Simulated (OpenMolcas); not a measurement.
**Run report: B₂F₄, single-point calculation**

- system: B₂F₄ (diboron tetrafluoride), SMILES FB(F)B(F)F
- method: HF/ANO-RCC-MB, RHF, DKH2 (OpenMolcas 26.06)

The geometry comes from this level: GFN2-xTB.

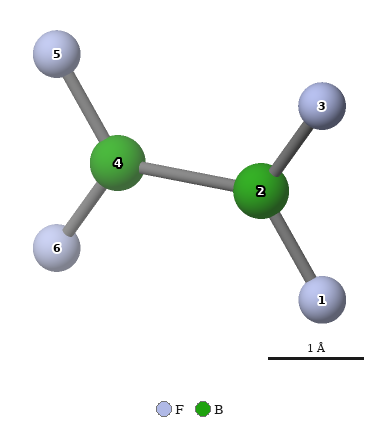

The input geometry (ball-and-stick view, seen at a tilt; atoms are numbered from 1 in the order of the input).

## Summary

```csv
quantity,value
outcome,converged
total energy,−447.478917 hartree
basis functions,30
HOMO,−15.87 eV
LUMO,−0.20 eV
dipole moment,0.00 debye
hardware,"1 thread of Arm Neoverse V1, 24 GiB of memory available, shared host"
wall time,3.3 s
peak memory,0.38 GiB
```

## Input
```
&gateway
coord
geom.xyz
basis
ANO-RCC-MB
group
NoSym
&seward
&scf
prorbitals
0
```

## File geom.xyz
```
6

F      0.772690    -0.727760     1.613350
B      0.286610    -0.709500     0.390460
F      0.292020    -1.901020    -0.167640
B     -0.286590     0.709540    -0.390440
F     -0.775350     0.727110    -1.612260
F     -0.289380     1.901640     0.166510
```

Command:
```bash
export MOLCAS_MEM=1860
pymolcas step1.input > step1.log
```

## What the program printed
```
--- Start Module: gateway ---

                                              &GATEWAY

                       available to each process: 1.9 GB of memory, 1 thread

++    Symmetry information:
      ---------------------

                    Character Table for C1

                             E
                    a        1  x, y, xy, Rz, z, xz, Ry, yz, Rx, I
--

++    Basis set information:
      ----------------------

      Basis set label: F.ANO-RCC...2S1P.

      Electronic valence basis set:
      ------------------
      Associated Effective Charge   9.000000 au
      Associated Actual Charge      9.000000 au
      Nuclear Model: Point charge

      Shell  nPrim  nBasis  Cartesian Spherical Contaminant
         s      14       2        X
         p       9       1        X

      Basis set label: B.ANO-RCC...2S1P.

      Electronic valence basis set:
      ------------------
      Associated Effective Charge   5.000000 au
      Associated Actual Charge      5.000000 au
      Nuclear Model: Point charge

      Shell  nPrim  nBasis  Cartesian Spherical Contaminant
         s      14       2        X
         p       9       1        X

      Basis set label: F.ANO-RCC...2S1P.

      Electronic valence basis set:
      ------------------
      Associated Effective Charge   9.000000 au
      Associated Actual Charge      9.000000 au
      Nuclear Model: Point charge

      Shell  nPrim  nBasis  Cartesian Spherical Contaminant
         s      14       2        X
         p       9       1        X

      Basis set label: B.ANO-RCC...2S1P.

      Electronic valence basis set:
      ------------------
      Associated Effective Charge   5.000000 au
      Associated Actual Charge      5.000000 au
      Nuclear Model: Point charge

      Shell  nPrim  nBasis  Cartesian Spherical Contaminant
         s      14       2        X
         p       9       1        X

      Basis set label: F.ANO-RCC...2S1P.

      Electronic valence basis set:
      ------------------
      Associated Effective Charge   9.000000 au
      Associated Actual Charge      9.000000 au
      Nuclear Model: Point charge

      Shell  nPrim  nBasis  Cartesian Spherical Contaminant
         s      14       2        X
         p       9       1        X
--

++    Molecular structure info:
      -------------------------

                    ************************************************
                    **** Cartesian Coordinates / bohr, angstrom ****
                    ************************************************

     Center  Label                x              y              z                     x              y              z
        1      F1               1.460172      -1.375267       3.048790              0.772690      -0.727760       1.613350
        2      B2               0.541614      -1.340761       0.737862              0.286610      -0.709500       0.390460
        3      F3               0.551838      -3.592407      -0.316794              0.292020      -1.901020      -0.167640
        4      B4              -0.541577       1.340836      -0.737825             -0.286590       0.709540      -0.390440
        5      F5              -1.465199       1.374039      -3.046730             -0.775350       0.727110      -1.612260
        6      F6              -0.546849       3.593579       0.314658             -0.289380       1.901640       0.166510

                    ***************************************
                    *    InterNuclear Distances / bohr    *
                    ***************************************

               1 F1            2 B2            3 F3            4 B4            5 F5            6 F6
    1 F1       0.000000
    2 B2       2.487031        0.000000
    3 F3       4.131336        2.486426        0.000000
    4 B4       5.071752        3.246832        5.070475        0.000000
    5 F5       7.298756        5.071546        6.015528        2.487011        0.000000
    6 F6       6.016065        5.070657        7.296865        2.486483        4.131423        0.000000

                    *******************************************
                    *    InterNuclear Distances / angstrom    *
                    *******************************************

               1 F1            2 B2            3 F3            4 B4            5 F5            6 F6
    1 F1       0.000000
    2 B2       1.316080        0.000000
    3 F3       2.186209        1.315760        0.000000
    4 B4       2.683855        1.718149        2.683180        0.000000
    5 F5       3.862335        2.683746        3.183280        1.316070        0.000000
    6 F6       3.183565        2.683276        3.861335        1.315790        2.186255        0.000000

                    **************************************
                    *    Valence Bond Angles / degree    *
                    **************************************
                          Atom centers                 Phi
                      1 F1       2 B2       3 F3       112.34
                      5 F5       4 B4       6 F6       112.34
--

            Nuclear Potential Energy            203.91863711 au

--- Stop Module: gateway /rc=_RC_ALL_IS_WELL_ ---

--- Start Module: seward ---

                                              &SEWARD

                       available to each process: 1.9 GB of memory, 1 thread

               SEWARD will generate:
                  Multipole Moment integrals up to order  2
                  Kinetic Energy integrals
                  Nuclear Attraction integrals (point charge)
                  One-Electron Hamiltonian integrals
                  Velocity integrals
                  Relativistic Douglas-Kroll-Hess integrals:
                    - Parametrization         : EXP
                    - DKH order of Hamiltonian: 2
                    - DKH order of Properties : 0
                         - multipole moment operators
                         - electric potential operators
                         - contact operators
                  Orbital angular momentum around ( -0.0000  -0.0000  -0.0000 )
                  Velocity quadrupole around ( -0.0000  -0.0000  -0.0000 )
                  Atomic mean-field integrals
                  Two-Electron Repulsion integrals

                   Integrals are discarded if absolute value <: 1.00E-14
                   Integral cutoff threshold is set to       <: 1.00E-16

            Nuclear Potential Energy            203.91863711 au

      Basis set specifications :
      Symmetry species         a
      Basis functions           30

--- Stop Module: seward /rc=_RC_ALL_IS_WELL_ ---
--- Module seward spent 2 seconds ---

--- Start Module: scf ---

                                                &SCF

                       available to each process: 1.9 GB of memory, 1 thread

++    Input section:
      --------------

      Header of the integral files:

      Cartesian coordinates in angstrom:
      -----------------------------------------------------
      No.  Label        X            Y            Z
      -----------------------------------------------------
       1   F1         0.77269000  -0.72776000   1.61335000
       2   B2         0.28661000  -0.70950000   0.39046000
       3   F3         0.29202000  -1.90102000  -0.16764000
       4   B4        -0.28659000   0.70954000  -0.39044000
       5   F5        -0.77535000   0.72711000  -1.61226000
       6   F6        -0.28938000   1.90164000   0.16651000
      -----------------------------------------------------
      Nuclear repulsion energy =  203.91863711
--

++    Orbital specifications:
      -----------------------

      Symmetry species               1
                                     a
      Frozen orbitals                0
      Occupied orbitals             23
      Secondary orbitals             7
      Deleted orbitals               0
      Total number of orbitals      30
      Number of basis functions     30
--

      Molecular charge                           0.000

++    Optimization specifications:
      ----------------------------

      SCF Algorithm: Conventional
      Minimized density differences are used
      Number of density matrices in core                 5
      Maximum number of NDDO SCF iterations            400
      Maximum number of HF SCF iterations              400
      Threshold for SCF energy change             1.00E-09
      Threshold for density matrix                1.00E-04
      Threshold for Fock matrix                   1.50E-04
      Threshold for linear dependence             1.00E-09
      Threshold at which DIIS is turned on        1.50E-01
      Maximum depth in the DIIS procedure                5
      Maximum depth in the BFGS Hessian update          30
      Threshold at which QNR/C2DIIS is turned on  7.50E-02
      Threshold for Norm(delta) (QNR/C2DIIS)      1.00E-03
      All orbitals punched on: SCFORB
--

      Input vectors read from INPORB
      Orbital file label: *Guess orbitals

++ Convergence information
                                   SCF        iterations: Energy and convergence statistics

Iter     Tot. SCF        One-elec.       Two-elec.     Energy      Max Dij or  Max Fij      DNorm      TNorm      AccCon     Time
         Energy          Energy          Energy        Change      Delta Norm                                                in Sec.
   1  -447.308404124 -1028.160640175   376.933598938   0.00E+00    2.55E-01*   1.64E-01*    9.53E+00   9.14E+01   None         0.
   2  -447.468537439 -1027.114627804   375.727453252  -1.60E-01*   7.36E-02*   2.77E-02*    1.68E+00   9.13E+01   EDIIS        0.
   3  -447.477722281 -1027.682557542   376.286198148  -9.18E-03*   1.77E-02*   1.23E-02*    3.22E-01   9.14E+01   c2DIIS       0.
   4  -447.478796695 -1027.676860807   376.279427000  -1.07E-03*   6.50E-03*   3.45E-03*    5.63E-02   9.14E+01   QNRc2DIIS    0.
   5  -447.478895724 -1027.724526141   376.326993303  -9.90E-05*   4.12E-03*   1.06E-03*    8.16E-03   9.14E+01   QNRc2DIIS    0.
   6  -447.478916842 -1027.732201057   376.334647101  -2.11E-05*   2.39E-04    8.45E-05     1.75E-03   9.14E+01   QNRc2DIIS    0.
   7  -447.478916974 -1027.731524513   376.333970426  -1.32E-07*   8.39E-05    2.93E-05     1.40E-04   9.14E+01   QNRc2DIIS    0.
   8  -447.478916985 -1027.731457586   376.333903488  -1.01E-08*   4.25E-06    1.46E-06     2.90E-05   9.14E+01   QNRc2DIIS    0.
   9  -447.478916985 -1027.731471785   376.333917688  -3.12E-11    3.88E-07    1.77E-07     2.49E-04   9.14E+01   QNRc2DIIS    0.

       Convergence after   9 Iterations
--

 *****************************************************************************************************************************
 *                                             SCF/KS-DFT Program, Final results                                             *
 *                                                       Final Results                                                       *
 *****************************************************************************************************************************

::    Total SCF energy                               -447.4789169846
      One-electron energy                           -1027.7314717851
      Two-electron energy                             376.3339176876
      Nuclear repulsion energy                        203.9186371128
      Kinetic energy (interpolated)                   452.3969414348
      Virial theorem                                    0.9891289618
      Total spin, S(S+1)                                0.0000000000
      Total spin, S                                     0.0000000000
      Max non-diagonal density matrix element           0.0000003565
      Max non-diagonal Fock matrix element              0.0000000330

      No orbitals printed

++    Molecular charges:
      ------------------

      Mulliken charges per centre
      ---------------------------

                F1      B2      F3      B4      F5      F6
      Total    9.4343  4.1314  9.4343  4.1314  9.4343  9.4343

      N-E     -0.4343  0.8686 -0.4343  0.8686 -0.4343 -0.4343

      Total electronic charge=   46.000000

      Total            charge=   -0.000000
--

++    Static properties:
      ------------------

      LoProp Charges per center

                   F1       B2       F3       B4       F5       F6
      Nuclear      9.0000   5.0000   9.0000   5.0000   9.0000   9.0000
      Electronic  -9.2507  -4.4988  -9.2505  -4.4988  -9.2507  -9.2505

      Total       -0.2507   0.5012  -0.2505   0.5012  -0.2507  -0.2505
--

++    Natural Bond Order analysis
      ---------------------------
      Based on LoProp computed density
      -------------------------------------------------------------------------------------
      Atom A       Atom B       Bond Order
        B2           B4             0.834
      -------------------------------------------------------------------------------------
      NBO located      1.669 electrons involved in    1 bonds.
      NBO located      0.999 non-bonded electrons on atom F1
      NBO located      0.996 non-bonded electrons on atom F1
      NBO located      0.958 non-bonded electrons on atom F1
      NBO located      0.980 non-bonded electrons on atom B2
      NBO located      0.999 non-bonded electrons on atom F3
      NBO located      0.944 non-bonded electrons on atom F3
      NBO located      0.980 non-bonded electrons on atom B4
      NBO located      0.999 non-bonded electrons on atom F5
      NBO located      0.996 non-bonded electrons on atom F5
      NBO located      0.958 non-bonded electrons on atom F5
      NBO located      0.999 non-bonded electrons on atom F6
      NBO located      0.944 non-bonded electrons on atom F6
      The remaining   10.756 electrons are to be considered as diffuse
--

++    Molecular properties:
      ---------------------

      Charge (e):
                      =   -0.0000
      Dipole Moment (debye):
      Origin of the operator (angstrom)=   -0.0000   -0.0000   -0.0000
                   X=  5.0329E-05               Y=  1.1882E-04               Z= -1.2980E-05           Total=  1.2969E-04
      Quadrupole Moment (debye*angstrom):
      Origin of the operator (angstrom)=   -0.0000   -0.0000   -0.0000
                  XX= -3.1354E+01              XY=  2.0221E+00              XZ= -3.6398E+00              YY= -4.0503E+01
                  YZ= -1.0985E-01              ZZ= -3.8783E+01
      In traceless form (debye*angstrom)
                  XX=  8.2890E+00              XY=  3.0331E+00              XZ= -5.4597E+00              YY= -5.4346E+00
                  YZ= -1.6478E-01              ZZ= -2.8544E+00
--

--- Stop Module: scf /rc=_RC_ALL_IS_WELL_ ---

.##################.
.# Happy landing! #.
.##################.

    Timing: Wall=2.89 User=2.42 System=0.46
```

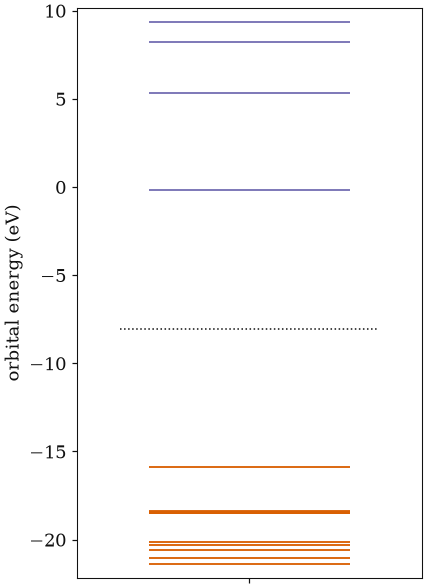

Orbital energies near the frontier; the dotted line parts filled from empty levels, and levels within 0.02 eV of each other stand side by side. Highest filled −15.87 eV, lowest empty −0.20 eV, 15.67 eV apart.

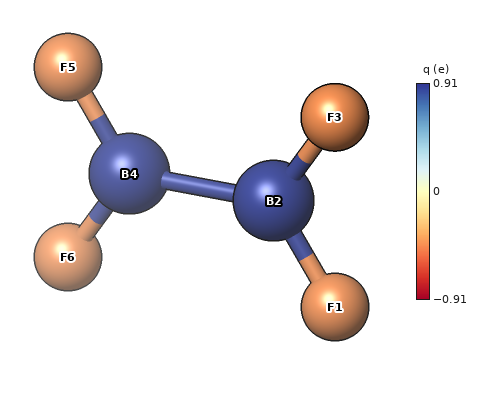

Mulliken charges, as the colour of each atom (ball-and-stick view, seen at a tilt; atoms are numbered from 1 in the order of the input). By element: F −0.43 and B +0.87 e.
